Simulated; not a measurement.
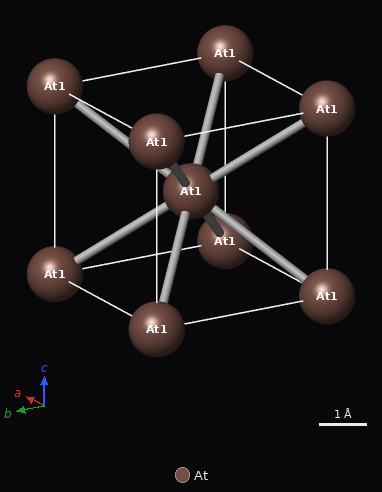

The structure as given in the input (ball-and-stick view of the cell 2 times as large as that of the calculation, set on its symmetry axes, seen at an oblique angle; atoms are numbered from 1 in the order of the input). Near neighbours in the crystal (not all of them lie inside the picture): At has 8 At at 3.73 Å.

**Single-point calculation of At**

System: At (Im-3m, 1 atom in the cell).
Method: DFT, PBE, plane waves, PAW, spin-polarised.

The structure was built on a prototype by a generator; it need not be a known phase. Figures and captions count atoms from 1; the log counts them from 0 in places.

**The input**
```yaml
crystal:
  lattice:
    - [-2.1527669248, 2.1527669248, 2.1527669248]
    - [2.1527669248, -2.1527669248, 2.1527669248]
    - [2.1527669248, 2.1527669248, -2.1527669248]
  atoms:
    - { symbol: At, position: [0.0, 0.0, 0.0] }
basis:
  ecutwfc: 600
  ecutrho_ratio: 5
kpoints:
  mp_grid: { grid: [14, 14, 14] }
hamiltonian:
  xc: pbe
scf:
  occupations: { method: gaussian, width: 0.05 }
  convergence: { dr2_threshold: 1.0e-05 }
output:
  forces: true
  stress: true
  write_density: true
  write_potential: true
  elf: true
  volumetric_format: npy
magnetization:
  spin_polarized: true
```

Run on 2 threads of AMD EPYC (Zen 3), 32 GiB of memory available, shared host.

Launched with:
```bash
dft run input.yaml --threads 2 --pin off --max-ram 3072MiB --backend cpu --events-out ev --progress --plain --runs-dir out
```

**Log**
```
Warning: basis.ecutwfc = 600 eV is below the records' recommended 620 eV, and the density's cutoff is lower with it unless basis.ecutrho_ratio is high enough to keep the records' density cutoff: compare with a run at a higher cutoff
Warning: scf.convergence.dr2_threshold = 1e-5 eV is looser than this run's default, which is 1e-7 eV or tighter. The error in the forces grows as the threshold's square root, so leave the key out unless less accurate forces are enough
Warning: output.stress: scf.convergence.dr2_threshold = 1e-5 eV is looser than the 1e-10 eV advised for a printed stress (1e-10 eV for each atom of the cell: 1). What an SCF threshold leaves in a stress goes as its square root, and in the free energy as the threshold itself, and one threshold admits the most on a small cell: of the crystals measured, under no hybrid functional and no lock of the moments, on runs that ended without the residual-converged pass, on stresses that held no estimate of that error, the worst erred by over 100 MPa in a component at 1e-7 eV an atom and by under 5 at 1e-10. Set scf.convergence.dr2_threshold to 1e-10 eV or tighter. The threshold is an SCF's pass mark: one that does not reach it within its budget of iterations ends unconverged, or closes short of it on a stop that the run arms, and scf.convergence.dr2_threshold's page says what that costs each kind of run
Engine: dft, x86_64-unknown-linux-gnu
Pseudopotentials: kind: paw
Pseudopotential: At, paw, valence charge 25, recommended cutoff 620 eV (normal), At.paw
Functional definition: PBE
  parameter kappa = 0.804
  parameter beta = 0.06672455060314922
  exchange = pbe_x(kappa = kappa, mu = beta*pi^2/3)
  correlation = pbe_c(beta = beta)
Crystal: 1 atoms, lattice volume = 39.907 Å³
Basis set: ecut = 600 eV, 1289 PW (Γ), exchange–correlation on 72×72×72 points (8 copies of the dense FFT grid, shifted against one another)
Bands: 17, of which v1, the nominal top of the filled ones, is band 13 counted from 1 (12 counted from 0)
Symmetry: 48 space group operations
Space group: Im-3m (ITA 229), of the structure as read, at distance tolerance 3.4e-5 Å
k-points: 104 of 2744
Non-local potential: At, projectors of the file, l = 0: 3, l = 1: 3, l = 2: 3, l = 3: 2
PAW form: soft (Blöchl's): semilocal exchange-correlation on the pseudo side does not see the compensation charge
PAW one-centre angular grid: At, 590 points (default); XC on 64 Gauss nodes
Initial density: superposition of atomic densities (chi_scale 0.1, normalization cell)
Initial wavefunctions: pseudopotential atomic-orbital guess
Functional: x = pbe(κ = 0.804, μ = 0.2195149727645171), c = pbe(β = 0.06672455060314922)
iter 1 solved again at ethr=4.89e-5 eV; its pass at ethr=3.10e-3 eV (dr2=1.22e-2 eV) is discarded
SCF iter   1: F=—  HF=-17753.964889 eV  |F-HF|=—  |Δ(HF+E_count)|=         —  Δρ=1.87e-2 (↑1.67e-2 ↓1.87e-2)  dr2=5.62e-3  dr2_m=1.14e-1  M=1.000 μB ∫|m|=1.000 μB  ethr=4.89e-5  ⟨swp⟩=1.5  Hψ=12118  notcnv=0
Mixer restart at iter 1: flushing history
SCF iter   2: F=—  HF=-17754.219497 eV  |F-HF|=—  |Δ(HF+E_count)|=         —  Δρ=1.01e-2 (↑1.01e-2 ↓7.68e-3)  dr2=1.04e-2  dr2_m=2.74e-2  M=0.491 μB ∫|m|=0.491 μB  β_m=0.30  ethr=2.25e-5  ⟨swp⟩=4.5  Hψ=11397  notcnv=0  defer=79
preconditioner: auto → Kerker (q_TF=auto, 2.524 Å⁻¹)  [metal: Δε(μ)=0.003 eV  Ē_g=13.436 eV  σ=0.050 eV  W_gap=0.03  n_scr=12 (ndim 8)  ℏωp=15.6 eV  f_vac=0.000  D(μ)=1.89/eV (n_scr^D=18)]
spin=Collinear: Kerker preconditioning applied to the charge; magnetization (m = ρ↑ − ρ↓) channel mixes plain (no charge-response kernel on spin).
SCF iter   3: F=—  HF=-17754.239921 eV  |F-HF|=—  |Δ(HF+E_count)|=   2.04e-2  Δρ=8.57e-3 (↑8.57e-3 ↓6.48e-3)  dr2=7.58e-3  dr2_m=1.97e-2  M=0.418 μB ∫|m|=0.418 μB  β_m=0.40  ethr=2.25e-5  ⟨swp⟩=1.1  Hψ=4388  notcnv=0  defer=59
SCF iter   4: F=—  HF=-17754.280258 eV  |F-HF|=—  |Δ(HF+E_count)|=   4.03e-2  Δρ=2.46e-3 (↑2.46e-3 ↓1.65e-3)  dr2=1.03e-3  dr2_m=1.44e-3  M=0.235 μB ∫|m|=0.235 μB  β_m=0.67  ethr=2.25e-5  ⟨swp⟩=2.4  Hψ=6049  notcnv=0  defer=59
SCF iter   5: F=—  HF=-17754.283737 eV  |F-HF|=—  |Δ(HF+E_count)|=   3.48e-3  Δρ=5.68e-4 (↑5.68e-4 ↓3.34e-4)  dr2=7.64e-5  dr2_m=6.76e-5  M=0.176 μB ∫|m|=0.176 μB  β_m=0.77  ethr=4.14e-6  ⟨swp⟩=2.0  Hψ=4897  notcnv=0  defer=59
SCF iter   6: F=—  HF=-17754.283972 eV  |F-HF|=—  |Δ(HF+E_count)|=   2.35e-4  Δρ=1.29e-4 (↑1.29e-4 ↓1.13e-4)  dr2=1.35e-6  dr2_m=5.06e-6  M=0.152 μB ∫|m|=0.152 μB  β_m=0.89  ethr=4.00e-8  ⟨swp⟩=12.4  Hψ=31929  notcnv=0
SCF iter   7: F=—  HF=-17754.283991 eV  |F-HF|=—  |Δ(HF+E_count)|=   1.93e-5  Δρ=5.25e-5 (↑4.10e-5 ↓5.25e-5)  dr2=3.95e-7  dr2_m=7.05e-7  M=0.145 μB ∫|m|=0.145 μB  β_m=0.94  ethr=5.39e-9  ⟨swp⟩=12.4  Hψ=28079  notcnv=0
SCF iter   8: F=—  HF=-17754.283995 eV  |F-HF|=—  |Δ(HF+E_count)|=   3.66e-6  Δρ=1.73e-5 (↑1.73e-5 ↓1.65e-5)  dr2=6.16e-9  dr2_m=1.01e-7  M=0.141 μB ∫|m|=0.141 μB  β_m=0.97  ethr=1.58e-9  ⟨swp⟩=12.0  Hψ=26007  notcnv=0
SCF iter   9: F=—  HF=-17754.283995 eV  |F-HF|=—  |Δ(HF+E_count)|=   3.74e-7  Δρ=9.65e-6 (↑9.23e-6 ↓9.65e-6)  dr2=7.41e-10  dr2_m=3.24e-8  M=0.140 μB ∫|m|=0.140 μB  β_m=0.99  ethr=2.46e-11  ⟨swp⟩=8.4  Hψ=19060  notcnv=0
SCF iter  10: F=—  HF=-17754.283995 eV  |F-HF|=—  |Δ(HF+E_count)|=   1.18e-7  Δρ=5.76e-6 (↑5.25e-6 ↓5.76e-6)  dr2=3.63e-10  dr2_m=1.11e-8  M=0.139 μB ∫|m|=0.139 μB  β_m=0.99  ethr=2.97e-12  ⟨swp⟩=8.9  Hψ=21267  notcnv=0
SCF iter  11: F=-17754.283996 eV  HF=-17754.283996 eV  |F-HF|=2.66e-10  |Δ(HF+E_count)|=   6.12e-8  Δρ=4.47e-7 (↑4.47e-7 ↓3.35e-7)  dr2=2.08e-10  dr2_m=1.21e-11  M=0.138 μB ∫|m|=0.138 μB  ethr=1.45e-12  ⟨swp⟩=8.8  Hψ=20411  notcnv=0
SCF 1 converged in 11 iterations: F = -17754.283996 eV  dr2 = 2.08e-10
  greatest PAW one-centre occupation: 1.000 electrons in one spin orbital (limit 2), on the At atom at site 0 (counted from 0), in its partial waves of l = 0
```

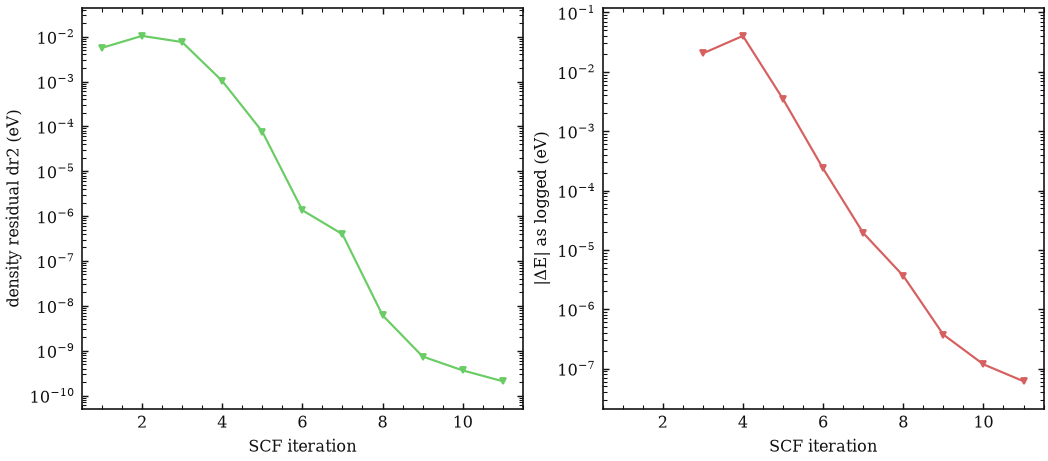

Convergence of the self-consistent field: density residual dr2 and size of the energy change against the SCF iteration. The residual falls almost steadily, with no more than small rises.

```
SCF converged after 11 iterations
Magnetization: 0.1383 μB (12.5691 up, 12.4309 down)
Absolute magnetization: 0.1389 μB (∫|ρ↑−ρ↓|, with the PAW one-centre terms)
Spin contamination: 0.0000 ħ² per cell (⟨S²⟩ above its minimum at these occupations)
Per-site moments (μB) at R_I (Å): [(0.12416082460341772, 1.538089447375556)]
Free energy (F): -17754.283996 eV
Harris-Foulkes:  -17754.283996 eV  (|F-HF|=2.66e-10)
Internal energy: -17754.281006 eV  (E = F + TS)
E sigma→0 (E₀):  -17754.282501 eV
Entropy (-TS):   -0.002990 eV (-2.990 meV/atom)
Fermi energy:    9.370360 eV
--- Per-component energies (eV) ---
  E_band       = -1183.883286
  E_kinetic    = 873.241791
  E_local      = -7871.472211  (includes V_loc(G=0)·N_el)
  E_nonlocal   = 2007.823924
  E_hartree    = 2513.272743
  E_xc         = -258.631959
  E_vxc        = -302.674037  (∫ρ·V_xc dr)
  E_paw        = -11215.003779  (= ΣΔE_a)
  E_vpaw       = -917.347811  (= ΣTr[D̂ρ^β])
  E_aug_tail   = -0.000054  (compensation charges beyond the density's cutoff)
  E_ewald      = -3803.511460
  E_smearing   = -0.002990  (= −TS)
  E_closure    = 0.000000  (closes the sum)
  Σ components = -17754.283996   (vs F -17754.283996, Δ=0.00e0)
--- Forces (eV/Å), atoms counted from 1 ---
  atom   1  At     0.00000000    -0.00000000    -0.00000000
  max |Σ_I F_I| component: 5.26e-31 eV/Å
--- Stress (GPa, compression-positive) ---
        0.004659      -0.000000      -0.000000
       -0.000000       0.004659       0.000000
       -0.000000      -0.000000       0.004659
  P = ⅓ Tr σ = 0.0047 GPa (0.047 kbar)
--- Band table (eV; the first three rows and the last of 208) ---
  k-point 0 ↑: bands = ["-171.9128", "-102.2684", "-102.2684", "-102.2684", "-25.2886", "-25.2886", "-25.2886", "-25.2783", "-25.2783", "-6.0624", "10.1694", "10.1694", "10.1694", "14.1382", "19.1055", "19.1055", "19.1055"]
  k-point 1 ↑: bands = ["-171.9128", "-102.2684", "-102.2684", "-102.2684", "-25.2888", "-25.2882", "-25.2875", "-25.2786", "-25.2785", "-6.0204", "9.6616", "10.0598", "10.1525", "14.6181", "18.6520", "18.6676", "19.3532"]
  k-point 2 ↑: bands = ["-171.9128", "-102.2684", "-102.2684", "-102.2684", "-25.2893", "-25.2869", "-25.2841", "-25.2791", "-25.2787", "-5.8995", "8.6015", "9.7740", "10.1044", "15.4155", "17.9786", "18.0729", "19.6894"]
  k-point 103 ↓: bands = ["-171.9037", "-102.2596", "-102.2596", "-102.2596", "-25.2702", "-25.2702", "-25.2473", "-25.2473", "-25.2473", "-4.3225", "6.7584", "6.7584", "6.7584", "13.5546", "13.5546", "23.8880", "23.9613"]
```

**Key numbers**

```csv
quantity,value
outcome,converged
space group (tolerance 0.01 Å),Im-3m (229)
electrons treated,25
free energy,−17754.2840 eV
Fermi energy,9.370 eV
net moment of the cell,0.14 μB
integrated absolute moment,0.14 μB
pressure,0.00 GPa
largest force (length of the vector),under 0.001 eV/Å
wall time,10 s (CPU time 19 s)
peak memory,0.51 GiB
```

**Remarks**

Settings chosen away from the usual ones: magnetization = {"spin_polarized": true}, scf.convergence.dr2_threshold = 1e-05. These settings are looser than, or depart from, a standard set-up, so the numbers are not reference values for this system. Warnings of the run: the cutoff is below the recommended one; the SCF threshold is loose for the printed forces; spin is on but no starting moments are given; the SCF threshold is looser than advised for the printed stress. Spin–orbit coupling is left out, which matters for At.
